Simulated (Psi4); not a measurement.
# C4H2N2 (fumaronitrile) at M06-2X/6-31G(d) (spherical functions)

Aim: the vertical singlet–triplet gap of C4H2N2 (fumaronitrile) at M06-2X/6-31G* (spherical functions), from 2 runs. 

Program for the calculation: Psi4 1.11.

1 further run of the same task is left out (set aside as unsound or not needed).

## 1. The system as given

C4H2N2: 8 atoms, total charge 0, spin state singlet. SMILES: `N#C/C=C/C#N`. The shape is that of a PBE0-D4/def2-TZVP optimisation.

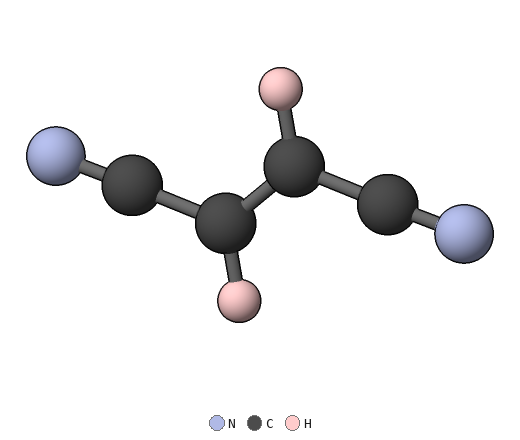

Viewed from a chosen angle; nitrogen light blue, carbon dark grey, hydrogen pink.

## 2. Energy and forces at M06-2X/6-31G(d) (spherical functions)

The input, calc.dat:

```
memory 2.2 GB

molecule system {
  N      1.244320    -2.464580     1.128590
  C      0.953880    -1.434180     0.703710
  C      0.623540    -0.156980     0.183070
  C     -0.623580     0.156950    -0.183090
  C     -0.953900     1.434180    -0.703690
  N     -1.244220     2.464600    -1.128590
  H      1.432450     0.559890     0.094000
  H     -1.432500    -0.559890    -0.093990
  units angstrom
  symmetry c1
}

set basis 6-31G*
set puream true
set e_convergence 1e-09
set d_convergence 1e-08
set scf_type pk
set dft_radial_points 99
set dft_spherical_points 590

energy_value = gradient("m06-2x")
print_variables()
```

Command:

```bash
$ psi4 -n 1 calc.dat calc.out
```

calc.out:

```text
Psi4 1.11 release

gradient() will perform analytic gradient computation.

   => Loading Basis Set <=

    Name: 6-31G*
    Role: ORBITAL
    Keyword: BASIS

         ---------------------------------------------------------
                                   SCF
                              RKS Reference
                        1 Threads,   2098 MiB Core
         ---------------------------------------------------------

  ==> Geometry <==

    Molecular point group: c1
    Full point group: C1

    Geometry (in Angstrom), charge = 0, multiplicity = 1:

       Center              X                  Y                   Z               Mass
    ------------   -----------------  -----------------  -----------------  -----------------
         N            1.244311926408    -2.464578975434     1.128589870828    14.003074004430
         C            0.953871926408    -1.434178975434     0.703709870828    12.000000000000
         C            0.623531926408    -0.156978975434     0.183069870828    12.000000000000
         C           -0.623588073592     0.156951024566    -0.183090129172    12.000000000000
         C           -0.953908073592     1.434181024566    -0.703690129172    12.000000000000
         N           -1.244228073592     2.464601024566    -1.128590129172    14.003074004430
         H            1.432441926408     0.559891024566     0.093999870828     1.007825032230
         H           -1.432508073592    -0.559888975434    -0.093990129172     1.007825032230

  Running in c1 symmetry.

  Rotational constants: A =      1.57302  B =      0.05002  C =      0.04848 [cm^-1]
  Rotational constants: A =  47158.05769  B =   1499.50647  C =   1453.29537 [MHz]
  Nuclear repulsion =  163.069810007038711

  Charge       = 0
  Multiplicity = 1
  Electrons    = 40
  Nalpha       = 20
  Nbeta        = 20

  ==> Algorithm <==

  SCF Algorithm Type is PK.
  DIIS enabled.
  MOM disabled.
  Fractional occupation disabled.
  Guess Type is SAD.
  Energy threshold   = 1.00e-09
  Density threshold  = 1.00e-08
  Integral threshold = 1.00e-12

  ==> Primary Basis <==

  Basis Set: 6-31G*
    Blend: 6-31G*
    Number of shells: 40
    Number of basis functions: 88
    Number of Cartesian functions: 94
    Spherical Harmonics?: true
    Max angular momentum: 2

  ==> DFT Potential <==

   => LibXC <=

    Version 7.1.2

   => Composite Functional: M06-2X <=

    Deriv               =              1
    GGA                 =           TRUE
    Meta                =           TRUE

    Exchange Hybrid     =           TRUE
    MP2 Hybrid          =          FALSE

   => Exchange Functionals <=

    1.0000   XC_HYB_MGGA_X_M06_2X

   => Exact (HF) Exchange <=

    0.5400               HF

   => Correlation Functionals <=

    1.0000   XC_MGGA_C_M06_2X

   => LibXC Density Thresholds  <==

    XC_MGGA_C_M06_2X:  1.00E-12
    XC_HYB_MGGA_X_M06_2X:  1.00E-15

   => Molecular Quadrature <=

    Radial Scheme          =       TREUTLER
    Pruning Scheme         =           NONE
    Nuclear Scheme         =       TREUTLER

    Blocking Scheme        =         OCTREE
    BS radius alpha        =              1
    Pruning alpha          =              1
    Radial Points          =             99
    Spherical Points       =            590
    Total Points           =         435439
    Total Blocks           =           3126
    Max Points             =            256
    Max Functions          =             85
    Weights Tolerance      =       1.00E-15

  ==> Integral Setup <==

  Using in-core PK algorithm.
   Calculation information:
      Number of atoms:                   8
      Number of AO shells:              40
      Number of primitives:             98
      Number of atomic orbitals:        94
      Number of basis functions:        88

      Integral cutoff                 1.00e-12
      Number of threads:                 1

  Performing in-core PK
  Using 15338972 doubles for integral storage.
  We computed 278337 shell quartets total.
  Whereas there are 336610 unique shell quartets.

  ==> DiskJK: Disk-Based J/K Matrices <==

    J tasked:                  Yes
    K tasked:                  Yes
    wK tasked:                  No
    Memory [MiB]:              457
    Schwarz Cutoff:          1E-12

  Cached 50.0% of DFT collocation blocks in 1.073 [GiB].

  Minimum eigenvalue in the overlap matrix is 1.2883966371E-03.
  Reciprocal condition number of the overlap matrix is 2.7137731388E-04.
    Using symmetric orthogonalization.

  ==> Pre-Iterations <==

  SCF Guess: Superposition of Atomic Densities via on-the-fly atomic UHF (no occupation information).

   -------------------------
    Irrep   Nso     Nmo
   -------------------------
     A         88      88
   -------------------------
    Total      88      88
   -------------------------

  ==> Iterations <==

                        Total Energy        Delta E     RMS |[F,P]|

   @RKS iter SAD:  -261.93334022501585   -2.61933e+02   0.00000e+00
   @RKS iter   1:  -262.77752656343284   -8.44186e-01   6.85045e-03 DIIS/ADIIS
   @RKS iter   2:  -262.60922455209447    1.68302e-01   9.98726e-03 DIIS/ADIIS
   @RKS iter   3:  -262.94730684432875   -3.38082e-01   1.59094e-03 DIIS/ADIIS
   @RKS iter   4:  -262.95745017190353   -1.01433e-02   2.70699e-04 DIIS/ADIIS
   @RKS iter   5:  -262.95771742814730   -2.67256e-04   8.39412e-05 DIIS
   @RKS iter   6:  -262.95774397498127   -2.65468e-05   1.52818e-05 DIIS
   @RKS iter   7:  -262.95774500496168   -1.02998e-06   1.98268e-06 DIIS
   @RKS iter   8:  -262.95774502898826   -2.40266e-08   3.77327e-07 DIIS
   @RKS iter   9:  -262.95774503002360   -1.03535e-09   1.91939e-07 DIIS
   @RKS iter  10:  -262.95774503014985   -1.26249e-10   1.42511e-07 DIIS
   @RKS iter  11:  -262.95774503023569   -8.58336e-11   1.44056e-08 DIIS
   @RKS iter  12:  -262.95774503023847   -2.78533e-12   2.20270e-09 DIIS
  Energy and wave function converged.

  ==> Post-Iterations <==

   Electrons on quadrature grid:
      Ntotal   =   39.9999998595 ; deviation = -1.405e-07

    Orbital Energies [Eh]
    ---------------------

    Doubly Occupied:

       1A    -14.797150     2A    -14.797146     3A    -10.639957
       4A    -10.638965     5A    -10.614163     6A    -10.614142
       7A     -1.048464     8A     -1.041666     9A     -0.961796
      10A     -0.812381    11A     -0.660587    12A     -0.630627
      13A     -0.543422    14A     -0.495291    15A     -0.468432
      16A     -0.460726    17A     -0.450485    18A     -0.432245
      19A     -0.423937    20A     -0.362006

    Virtual:

      21A     -0.071707    22A      0.048314    23A      0.057368
      24A      0.118000    25A      0.140909    26A      0.163059
      27A      0.173767    28A      0.209394    29A      0.287014
      30A      0.296182    31A      0.407831    32A      0.454585
      33A      0.519861    34A      0.541467    35A      0.582847
      36A      0.599098    37A      0.631542    38A      0.655498
      39A      0.656297    40A      0.681989    41A      0.699122
      42A      0.703148    43A      0.740340    44A      0.773698
      45A      0.849136    46A      0.860151    47A      0.884949
      48A      0.897615    49A      0.921383    50A      0.925580
      51A      0.960513    52A      1.013802    53A      1.071326
      54A      1.145994    55A      1.235369    56A      1.333239
      57A      1.369062    58A      1.394071    59A      1.492200
      60A      1.532477    61A      1.548053    62A      1.564096
      63A      1.603657    64A      1.626250    65A      1.637447
      66A      1.707206    67A      1.795967    68A      1.878299
      69A      1.963777    70A      1.971804    71A      1.976883
      72A      1.989464    73A      2.014051    74A      2.047055
      75A      2.052617    76A      2.122080    77A      2.291406
      78A      2.320228    79A      2.502717    80A      2.506784
      81A      2.799468    82A      2.809451    83A      2.820985
      84A      2.829681    85A      2.993472    86A      2.995840
      87A      3.352710    88A      3.380588

    Final Occupation by Irrep:
              A
    DOCC [    20 ]
    NA   [    20 ]
    NB   [    20 ]

  @RKS Final Energy:  -262.95774503023847

   => Energetics <=

    Nuclear Repulsion Energy =            163.0698100070387113
    One-Electron Energy =                -675.9087212720654634
    Two-Electron Energy =                 267.2513497711843797
    DFT Exchange-Correlation Energy =     -17.3701835363960413
    Empirical Dispersion Energy =           0.0000000000000000
    VV10 Nonlocal Energy =                  0.0000000000000000
    Total Energy =                       -262.9577450302384705

Computation Completed

Properties will be evaluated at   0.000000,   0.000000,   0.000000 [a0]

Properties computed using the SCF density matrix

 Multipole Moments:

 ------------------------------------------------------------------------------------
     Multipole            Electronic (a.u.)      Nuclear  (a.u.)        Total (a.u.)
 ------------------------------------------------------------------------------------

 L = 1.  Multiply by 2.5417464519 to convert [e a0] to [Debye]
 Dipole X            :         -0.0000100           -0.0000623           -0.0000723
 Dipole Y            :         -0.0000202            0.0000019           -0.0000184
 Dipole Z            :          0.0000059            0.0000091            0.0000151
 Magnitude           :                                                    0.0000761

 ------------------------------------------------------------------------------------

	total time  =         44 seconds =       0.73 minutes

         ------------------------------------------------------------
                                   SCF GRAD
         ------------------------------------------------------------

  ==> Geometry <==

    Molecular point group: c1
    Full point group: C1

    Geometry (in Angstrom), charge = 0, multiplicity = 1:

       Center              X                  Y                   Z               Mass
    ------------   -----------------  -----------------  -----------------  -----------------
         N            1.244311926408    -2.464578975434     1.128589870828    14.003074004430
         C            0.953871926408    -1.434178975434     0.703709870828    12.000000000000
         C            0.623531926408    -0.156978975434     0.183069870828    12.000000000000
         C           -0.623588073592     0.156951024566    -0.183090129172    12.000000000000
         C           -0.953908073592     1.434181024566    -0.703690129172    12.000000000000
         N           -1.244228073592     2.464601024566    -1.128590129172    14.003074004430
         H            1.432441926408     0.559891024566     0.093999870828     1.007825032230
         H           -1.432508073592    -0.559888975434    -0.093990129172     1.007825032230

  Nuclear repulsion =  163.069810007038711

  ==> Basis Set <==

  Basis Set: 6-31G*
    Blend: 6-31G*
    Number of shells: 40
    Number of basis functions: 88
    Number of Cartesian functions: 94
    Spherical Harmonics?: true
    Max angular momentum: 2

  ==> DirectJKGrad: Integral-Direct SCF Gradients <==

    Gradient:                    1
    J tasked:                  Yes
    K tasked:                  Yes
    wK tasked:                  No
    Integrals threads:           1
    Schwarz Cutoff:          1E-12

  ==> DFT Potential <==

   => LibXC <=

    Version 7.1.2

   => Composite Functional: M06-2X <=

    Deriv               =              1
    GGA                 =           TRUE
    Meta                =           TRUE

    Exchange Hybrid     =           TRUE
    MP2 Hybrid          =          FALSE

   => Exchange Functionals <=

    1.0000   XC_HYB_MGGA_X_M06_2X

   => Exact (HF) Exchange <=

    0.5400               HF

   => Correlation Functionals <=

    1.0000   XC_MGGA_C_M06_2X

   => LibXC Density Thresholds  <==

    XC_MGGA_C_M06_2X:  1.00E-12
    XC_HYB_MGGA_X_M06_2X:  1.00E-15

   => Molecular Quadrature <=

    Radial Scheme          =       TREUTLER
    Pruning Scheme         =           NONE
    Nuclear Scheme         =       TREUTLER

    Blocking Scheme        =         OCTREE
    BS radius alpha        =              1
    Pruning alpha          =              1
    Radial Points          =             99
    Spherical Points       =            590
    Total Points           =         435439
    Total Blocks           =           3126
    Max Points             =            256
    Max Functions          =             85
    Weights Tolerance      =       1.00E-15

  -Total Gradient:
     Atom            X                  Y                   Z
    ------   -----------------  -----------------  -----------------
       1       -0.003101599450     0.011849748053    -0.004839215542
       2        0.000904683592    -0.001619601607     0.000763072120
       3       -0.000896460534    -0.009508854842     0.003188138796
       4        0.000896235821     0.009497674927    -0.003191260584
       5       -0.000913761681     0.001636811568    -0.000763715051
       6        0.003106750271    -0.011861345108     0.004841689606
       7       -0.000528214794    -0.000729045580     0.000151566831
       8        0.000532349095     0.000734602353    -0.000150269807

	total time  =          9 seconds =       0.15 minutes

  Variable Map:
  ----------------------------------------------------------------------------
  "CURRENT ENERGY"              =>    -262.957745030238
  "CURRENT REFERENCE ENERGY"    =>    -262.957745030238
  "DD SOLVATION ENERGY"         =>       0.000000000000
  "DFT FUNCTIONAL TOTAL ENERGY" =>    -262.957745030238
  "DFT TOTAL ENERGY"            =>    -262.957745030238
  "DFT VV10 ENERGY"             =>       0.000000000000
  "DFT XC ENERGY"               =>     -17.370183536396
  "GRID ELECTRONS ALPHA"        =>      19.999999929733
  "GRID ELECTRONS BETA"         =>      19.999999929733
  "GRID ELECTRONS TOTAL"        =>      39.999999859466
  "NUCLEAR REPULSION ENERGY"    =>     163.069810007039
  "ONE-ELECTRON ENERGY"         =>    -675.908721272065
  "PCM POLARIZATION ENERGY"     =>       0.000000000000
  "PE ENERGY"                   =>       0.000000000000
  "SCF ITERATION ENERGY"        =>    -262.957745030238
  "SCF ITERATIONS"              =>      12.000000000000
  "SCF TOTAL ENERGY"            =>    -262.957745030238
  "TWO-ELECTRON ENERGY"         =>     267.251349771184
  "XC GRID RADIAL POINTS"       =>      99.000000000000
  "XC GRID SPHERICAL POINTS"    =>     590.000000000000
  "XC GRID TOTAL POINTS"        =>  435439.000000000000

  Array Variable Map:
  ----------------------------------------------------------------------------
  "CURRENT DIPOLE"              =>      -0.000072283127 ... 0.000015055250 1 by 3
  "CURRENT GRADIENT"            =>      -0.003101599450 ... -0.000150269807 8 by 3
  "DFT TOTAL GRADIENT"          =>      -0.003101599450 ... -0.000150269807 8 by 3
  "SCF DIPOLE"                  =>      -0.000072283127 ... 0.000015055250 1 by 3
  "SCF TOTAL ENERGIES"          =>    -261.933340225016 ... -262.957745030238 1 by 13
  "SCF TOTAL GRADIENT"          =>      -0.003101599450 ... -0.000150269807 8 by 3

    Psi4 run time: 0:00:52.75
```

Run time: 55 s. Hardware: 1 thread of Intel Xeon Platinum 8259CL at 2.50GHz (Skylake/Cascade Lake), shared host; peak memory 1.4 GiB.

(Part 1 of 2 ends here.)
